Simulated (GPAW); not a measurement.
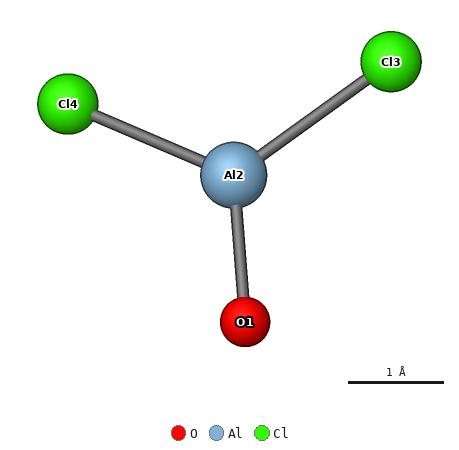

*The structure (ball-and-stick view, seen at a tilt; atoms are numbered from 1 in the order of the input). Sticks mark near contacts.*

Bond lengths as drawn: Al–Cl 2.05 Å and Al–O 1.62 Å.

# Spin states calculation of AlCl$_{2}$O (part 1 of 2)

System: AlCl$_{2}$O, multiplicity 2.
Method: PBE/dzp, UKS, scalar-relativistic datasets (GPAW 26.7.0).

The geometry comes from this level: GFN2-xTB.

**Output**
```
__  _  _
 | _ |_)|_||  |
 |__||  | ||/\| - 26.7.0

units:  Angstrom and eV
cores:  1
OpenMP: False

Versions:
  Python: 3.12.14
  ASE:    3.29.0
  Numpy:  2.5.5
  Scipy:  1.18.1
  Libxc:  7.0.0

        _gpaw.cpython-312-aarch64-linux-gnu.so

Input parameters:
  mode=LCAO(),
  basis={'default': 'dzp'},
  charge=0.0,
  h=0.16,
  maxiter=60,
  occupations=Occupations(name='marzari-vanderbilt', width=0.5, fixmagmom=True),
  symmetry=Symmetry(point_group=False, time_reversal=False),
  xc=XC(name='PBE')
        .---------------------------.
       /|                           |
      / |                           |
     /  |                           |
    /   |                           |
   /    |                           |
  /     |                           |
 *      |                           |
 |      |                           |
 |      |          O                |
 |      |                           |
 |      |          Al               |
 |      |       Cl                  |
 |      |            Cl             |
 |      |                           |
 |      .---------------------------.
 |     /                           /
 |    /                           /
 |   /                           /
 |  /                           /
 | /                           /
 |/                           /
 *---------------------------*

Atoms  # Å, Bohr magnetons
|   | symbol |        x |        y |        z |    initial magnetic moments |
|---|--------|----------|----------|----------|-----------------------------|
| 0 |      O | 5.831830 | 6.440590 | 7.358430 | ( 0.0000,  0.0000,  0.2500) |
| 1 |     Al | 5.741740 | 6.039910 | 5.786880 | ( 0.0000,  0.0000,  0.2500) |
| 2 |     Cl | 6.916740 | 4.500000 | 5.116760 | ( 0.0000,  0.0000,  0.2500) |
| 3 |     Cl | 4.500000 | 7.033900 | 4.500000 | ( 0.0000,  0.0000,  0.2500) |

Unit cell  # Å
| periodic |         x |         y |         z |   lengths |    angles |
|----------|-----------|-----------|-----------|-----------|-----------|
|       no | 11.416740 |  0.000000 |  0.000000 | 11.416740 | 90.000000 |
|       no |  0.000000 | 11.533900 |  0.000000 | 11.533900 | 90.000000 |
|       no |  0.000000 |  0.000000 | 11.858430 | 11.858430 | 90.000000 |

Number of symmetries: 1
Symmetry operations  # r_c * U_cc + t_c -> r_c
|   | kind |            matrix            |
|---|------|------------------------------|
| 0 |  E   |  1, 0, 0,  0, 1, 0,  0, 0, 1 |

BZ-sampling:
  Number of BZ points: 1
  Number of IBZ points: 1

  Monkhorst-Pack size: [1, 1, 1]
  Monkhorst-Pack shift: [0, 0, 0]

K-points  # in reciprocal-cell coordinates
|   |                                coordinates |     weight |
|---|--------------------------------------------|------------|
| 0 | (  0.00000000,   0.00000000,   0.00000000) | 1.00000000 |

basis functions: 52
Spin-components: 2 (collinear spins)
Bands:           16
Projectors:      20
Spin-degeneracy: 1
Datatype:        <class 'float'>

  Storage: CPU
  Wave functions: 13_312 bytes (13_312 per core)

Parallelization:
  kpt:    1
  domain: 1
  band:   1

Density:
  Valence electrons: 23.0
  Components: 2
  Grid points: [72 72 76]
  Charge: 0.0  # |e|

Potential:
  Grid points: [72 72 76]

species:
  O:
    name:    Oxygen
    Z:       8.0
    valence: 6
    core:    2
    charge:  0.0  # [|e|]
    file:    O.PBE.gz
    compensation charges:
      type: gauss
      rc: 0.21  # [Å]
      lmax: 2
    cutoffs:
      filter: 1.17  # [Å]
      core: 0.83  # [Å]
    projectors
    | kind |    occ | energy [eV] | rcut [Å] |
    |------|--------|-------------|----------|
    |   2s |  2.000 |     -23.961 |    0.688 |
    |   2p |  4.000 |      -9.029 |    0.598 |
    |    s |        |       3.251 |    0.688 |
    |    p |        |      18.182 |    0.598 |
    |    d |        |       0.000 |    0.619 |

    LCAO basis set for O:
      Name: dzp
      File: O.dzp.basis.gz
      Number of radial functions: 5
      Number of spherical harmonics: 13
        l=0, rc=4.3438 Bohr: 2s-sz confined orbital
        l=1, rc=5.3906 Bohr: 2p-sz confined orbital
        l=0, rc=2.2969 Bohr: 2s-dz split-valence wave
        l=1, rc=2.8906 Bohr: 2p-dz split-valence wave
        l=2, rc=5.3906 Bohr: d-type Gaussian polarization
      Number of RI-basis functions 0

  Al:
    name:    Aluminium
    Z:       13.0
    valence: 3
    core:    10
    charge:  0.0  # [|e|]
    file:    Al.PBE.gz
    compensation charges:
      type: gauss
      rc: 0.34  # [Å]
      lmax: 2
    cutoffs:
      filter: 1.91  # [Å]
      core: 2.36  # [Å]
    projectors
    | kind |    occ | energy [eV] | rcut [Å] |
    |------|--------|-------------|----------|
    |   3s |  2.000 |      -7.753 |    1.085 |
    |   3p |  1.000 |      -2.712 |    1.085 |
    |    s |        |      19.459 |    1.085 |
    |    p |        |      24.499 |    1.085 |
    |    d |        |       0.000 |    1.085 |

    LCAO basis set for Al:
      Name: dzp
      File: Al.dzp.basis.gz
      Number of radial functions: 5
      Number of spherical harmonics: 13
        l=0, rc=7.8750 Bohr: 3s-sz confined orbital
        l=1, rc=10.4219 Bohr: 3p-sz confined orbital
        l=0, rc=4.6094 Bohr: 3s-dz split-valence wave
        l=1, rc=6.2812 Bohr: 3p-dz split-valence wave
        l=2, rc=10.4219 Bohr: d-type Gaussian polarization
      Number of RI-basis functions 0

  Cl:
    name:    Chlorine
    Z:       17.0
    valence: 7
    core:    10
    charge:  0.0  # [|e|]
    file:    Cl.PBE.gz
    compensation charges:
      type: gauss
      rc: 0.25  # [Å]
      lmax: 2
    cutoffs:
      filter: 1.40  # [Å]
      core: 1.49  # [Å]
    projectors
    | kind |    occ | energy [eV] | rcut [Å] |
    |------|--------|-------------|----------|
    |   3s |  2.000 |     -20.689 |    0.794 |
    |   3p |  5.000 |      -8.594 |    0.794 |
    |    s |        |       6.523 |    0.794 |
    |    p |        |      18.617 |    0.794 |
    |    d |        |       0.000 |    0.794 |

    LCAO basis set for Cl:
      Name: dzp
      File: Cl.dzp.basis.gz
      Number of radial functions: 5
      Number of spherical harmonics: 13
        l=0, rc=5.1719 Bohr: 3s-sz confined orbital
        l=1, rc=6.2656 Bohr: 3p-sz confined orbital
        l=0, rc=2.8281 Bohr: 3s-dz split-valence wave
        l=1, rc=3.5156 Bohr: 3p-dz split-valence wave
        l=2, rc=6.2656 Bohr: d-type Gaussian polarization
      Number of RI-basis functions 0

Reference energy: -33754.174357  # eV

eigensolver:
  <gpaw.new.lcao.eigensolver.LCAOEigensolver object at 0xf4f175ea4590>
density mixing:
  MSR1-Mixer
  Pratt-step length: 0.05
  Maximum mixing coefficient: 0.75
  Old densities: 10
  SVD Regularization: 0.005
  Good broyden scale: 1.0
  Trust region scale: 1.0
  Backstep threshold: 4.0
  History deletion threshold: 6.0
  Fourier metric: weight=20.0, sigma=0.015

occupation numbers:
  Fixed magnetic moment: 1.000
  Marzari-Vanderbilt:
    width: 0.5000  # eV

FastPoissonSolver using
    Stencil: 6*3+1=19 point O(h^6) finite-difference Laplacian
    FFT axes: []
    FST axes: [np.int64(0), np.int64(1), np.int64(2)]

xc functional:
  name: PBE with 2 nearest neighbor stencil
interpolation: tri-quintic # 5. degree polynomial

        .---------------------------.
       /|                           |
      / |                           |
     /  |                           |
    /   |                           |
   /    |                           |
  /     |                           |
 *      |                           |
 |      |                           |
 |      |          O                |
 |      |                           |
 |      |          Al               |
 |      |       Cl                  |
 |      |            Cl             |
 |      |                           |
 |      .---------------------------.
 |     /                           /
 |    /                           /
 |   /                           /
 |  /                           /
 | /                           /
 |/                           /
 *---------------------------*

Atoms  # Å, Bohr magnetons
|   | symbol |        x |        y |        z |    initial magnetic moments |
|---|--------|----------|----------|----------|-----------------------------|
| 0 |      O | 5.831830 | 6.440590 | 7.358430 | ( 0.0000,  0.0000,  0.2500) |
| 1 |     Al | 5.741740 | 6.039910 | 5.786880 | ( 0.0000,  0.0000,  0.2500) |
| 2 |     Cl | 6.916740 | 4.500000 | 5.116760 | ( 0.0000,  0.0000,  0.2500) |
| 3 |     Cl | 4.500000 | 7.033900 | 4.500000 | ( 0.0000,  0.0000,  0.2500) |

Unit cell  # Å
| periodic |         x |         y |         z |   lengths |    angles |
|----------|-----------|-----------|-----------|-----------|-----------|
|       no | 11.416740 |  0.000000 |  0.000000 | 11.416740 | 90.000000 |
|       no |  0.000000 | 11.533900 |  0.000000 | 11.533900 | 90.000000 |
|       no |  0.000000 |  0.000000 | 11.858430 | 11.858430 | 90.000000 |

Number of symmetries: 1
Symmetry operations  # r_c * U_cc + t_c -> r_c
|   | kind |            matrix            |
|---|------|------------------------------|
| 0 |  E   |  1, 0, 0,  0, 1, 0,  0, 0, 1 |

BZ-sampling:
  Number of BZ points: 1
  Number of IBZ points: 1

  Monkhorst-Pack size: [1, 1, 1]
  Monkhorst-Pack shift: [0, 0, 0]

K-points  # in reciprocal-cell coordinates
|   |                                coordinates |     weight |
|---|--------------------------------------------|------------|
| 0 | (  0.00000000,   0.00000000,   0.00000000) | 1.00000000 |

basis functions: 52
Spin-components: 2 (collinear spins)
Bands:           16
Projectors:      20
Spin-degeneracy: 1
Datatype:        <class 'float'>

  Storage: CPU
  Wave functions: 13_312 bytes (13_312 per core)

Parallelization:
  kpt:    1
  domain: 1
  band:   1

Density:
  Valence electrons: 23.0
  Components: 2
  Grid points: [72 72 76]
  Charge: 0.0  # |e|

Potential:
  Grid points: [72 72 76]

species:
  O:
    name:    Oxygen
    Z:       8.0
    valence: 6
    core:    2
    charge:  0.0  # [|e|]
    file:    O.PBE.gz
    compensation charges:
      type: gauss
      rc: 0.21  # [Å]
      lmax: 2
    cutoffs:
      filter: 1.17  # [Å]
      core: 0.83  # [Å]
    projectors
    | kind |    occ | energy [eV] | rcut [Å] |
    |------|--------|-------------|----------|
    |   2s |  2.000 |     -23.961 |    0.688 |
    |   2p |  4.000 |      -9.029 |    0.598 |
    |    s |        |       3.251 |    0.688 |
    |    p |        |      18.182 |    0.598 |
    |    d |        |       0.000 |    0.619 |

    LCAO basis set for O:
      Name: dzp
      File: O.dzp.basis.gz
      Number of radial functions: 5
      Number of spherical harmonics: 13
        l=0, rc=4.3438 Bohr: 2s-sz confined orbital
        l=1, rc=5.3906 Bohr: 2p-sz confined orbital
        l=0, rc=2.2969 Bohr: 2s-dz split-valence wave
        l=1, rc=2.8906 Bohr: 2p-dz split-valence wave
        l=2, rc=5.3906 Bohr: d-type Gaussian polarization
      Number of RI-basis functions 0

  Al:
    name:    Aluminium
    Z:       13.0
    valence: 3
    core:    10
    charge:  0.0  # [|e|]
    file:    Al.PBE.gz
    compensation charges:
      type: gauss
      rc: 0.34  # [Å]
      lmax: 2
    cutoffs:
      filter: 1.91  # [Å]
      core: 2.36  # [Å]
    projectors
    | kind |    occ | energy [eV] | rcut [Å] |
    |------|--------|-------------|----------|
    |   3s |  2.000 |      -7.753 |    1.085 |
    |   3p |  1.000 |      -2.712 |    1.085 |
    |    s |        |      19.459 |    1.085 |
    |    p |        |      24.499 |    1.085 |
    |    d |        |       0.000 |    1.085 |

    LCAO basis set for Al:
      Name: dzp
      File: Al.dzp.basis.gz
      Number of radial functions: 5
      Number of spherical harmonics: 13
        l=0, rc=7.8750 Bohr: 3s-sz confined orbital
        l=1, rc=10.4219 Bohr: 3p-sz confined orbital
        l=0, rc=4.6094 Bohr: 3s-dz split-valence wave
        l=1, rc=6.2812 Bohr: 3p-dz split-valence wave
        l=2, rc=10.4219 Bohr: d-type Gaussian polarization
      Number of RI-basis functions 0

  Cl:
    name:    Chlorine
    Z:       17.0
    valence: 7
    core:    10
    charge:  0.0  # [|e|]
    file:    Cl.PBE.gz
    compensation charges:
      type: gauss
      rc: 0.25  # [Å]
      lmax: 2
    cutoffs:
      filter: 1.40  # [Å]
      core: 1.49  # [Å]
    projectors
    | kind |    occ | energy [eV] | rcut [Å] |
    |------|--------|-------------|----------|
    |   3s |  2.000 |     -20.689 |    0.794 |
    |   3p |  5.000 |      -8.594 |    0.794 |
    |    s |        |       6.523 |    0.794 |
    |    p |        |      18.617 |    0.794 |
    |    d |        |       0.000 |    0.794 |

    LCAO basis set for Cl:
      Name: dzp
      File: Cl.dzp.basis.gz
      Number of radial functions: 5
      Number of spherical harmonics: 13
        l=0, rc=5.1719 Bohr: 3s-sz confined orbital
        l=1, rc=6.2656 Bohr: 3p-sz confined orbital
        l=0, rc=2.8281 Bohr: 3s-dz split-valence wave
        l=1, rc=3.5156 Bohr: 3p-dz split-valence wave
        l=2, rc=6.2656 Bohr: d-type Gaussian polarization
      Number of RI-basis functions 0

Reference energy: -33754.174357  # eV

eigensolver:
  <gpaw.new.lcao.eigensolver.LCAOEigensolver object at 0xf4f173d587a0>
density mixing:
  MSR1-Mixer
  Pratt-step length: 0.05
  Maximum mixing coefficient: 0.75
  Old densities: 10
  SVD Regularization: 0.005
  Good broyden scale: 1.0
  Trust region scale: 1.0
  Backstep threshold: 4.0
  History deletion threshold: 6.0
  Fourier metric: weight=20.0, sigma=0.015

occupation numbers:
  Fixed magnetic moment: 1.000
  Marzari-Vanderbilt:
    width: 0.5000  # eV

FastPoissonSolver using
    Stencil: 6*3+1=19 point O(h^6) finite-difference Laplacian
    FFT axes: []
    FST axes: [np.int64(0), np.int64(1), np.int64(2)]

xc functional:
  name: PBE with 2 nearest neighbor stencil
interpolation: tri-quintic # 5. degree polynomial

Initialization done in: 6.333 s

convergence criteria:
- Maximum [total energy] change in last 3 cyles: 0.0005 eV / valence electron
- Maximum integral of absolute [dens]ity change: 0.0001 electrons / valence electron
- Maximum integral of absolute [eigenst]ate change: 4e-08 eV^2 / valence electron
maximum number of iterations: 60

SCF iterations
|iter     |     time |      energy | eigst |  dens |  magmom |
|---------|----------|-------------|-------|-------|---------|
|iter:   1| 00:00:07 |  -16.023761 |      c|       |  +0.9990|
|iter:   2| 00:00:08 |  -14.780034 |      c| -0.78 |  +0.9990|
|iter:   3| 00:00:09 |  -15.838492 |      c| -0.82 |  +0.9995|
|iter:   4| 00:00:11 |  -14.112795 |      c| -0.82 |  +0.9996|
|iter:   5| 00:00:12 |  -14.214274 |      c| -0.98 |  +1.0000|
|iter:   6| 00:00:14 |  -13.974466 |      c| -0.93 |  +0.9999|
|iter:   7| 00:00:15 |  -13.963379 |      c| -1.27 |  +1.0000|
|iter:   8| 00:00:16 |  -13.904543 |      c| -1.35 |  +1.0000|
|iter:   9| 00:00:18 |  -13.855580 |      c| -1.40 |  +1.0000|
|iter:  10| 00:00:19 |  -13.869983 |      c| -1.56 |  +1.0000|
|iter:  11| 00:00:21 |  -13.876378 |      c| -1.57 |  +1.0000|
|iter:  12| 00:00:22 |  -13.884894 |      c| -1.53 |  +1.0000|
|iter:  13| 00:00:24 |  -13.874503c|      c| -1.65 |  +1.0000|
|iter:  14| 00:00:25 |  -13.883419c|      c| -1.82 |  +1.0000|
|iter:  15| 00:00:27 |  -13.879671c|      c| -2.16 |  +1.0000|
|iter:  16| 00:00:28 |  -13.879949c|      c| -2.29 |  +1.0000|
|iter:  17| 00:00:30 |  -13.880012c|      c| -2.73 |  +1.0000|
|iter:  18| 00:00:32 |  -13.879862c|      c| -2.62 |  +1.0000|
|iter:  19| 00:00:33 |  -13.879861c|      c| -3.29 |  +1.0000|
|iter:  20| 00:00:35 |  -13.879862c|      c| -3.73 |  +1.0000|
|iter:  21| 00:00:36 |  -13.879862c|      c| -4.41c|  +1.0000|

Converged in 21 steps
SCF loop duration: 29.578 s (1.408 s/step)
Energy contributions relative to reference atoms: (reference = -33754.174357)

Energy contributions:
  Kinetic:          36.040745
  Coulomb:         -31.506320
  Zero:              0.132406
  External:          0.000000
  Xc:              -18.924105
  Entropy:           0.377411
  Spinorbit:         0.000000
  ----------------------------
  Free energy:     -13.879862
  Extrapolated:    -13.879862

dipole moment: (-0.013976, -0.034337, -0.154081)  # |e|*Ang

Total magnetic moment: (0.000000, 0.000000, 1.000001)

Local magnetic moments
|        x |        y |         z |
|----------|----------|-----------|
| 0.000000 | 0.000000 |  0.545648 |  # O    0
| 0.000000 | 0.000000 | -0.009902 |  # Al   1
| 0.000000 | 0.000000 |  0.019369 |  # Cl   2
| 0.000000 | 0.000000 |  0.000552 |  # Cl   3
```

The GPAW run behind this (4 atoms in its input) took 70 s (wall time) on one thread of Arm Neoverse V2. The host was shared with other jobs.
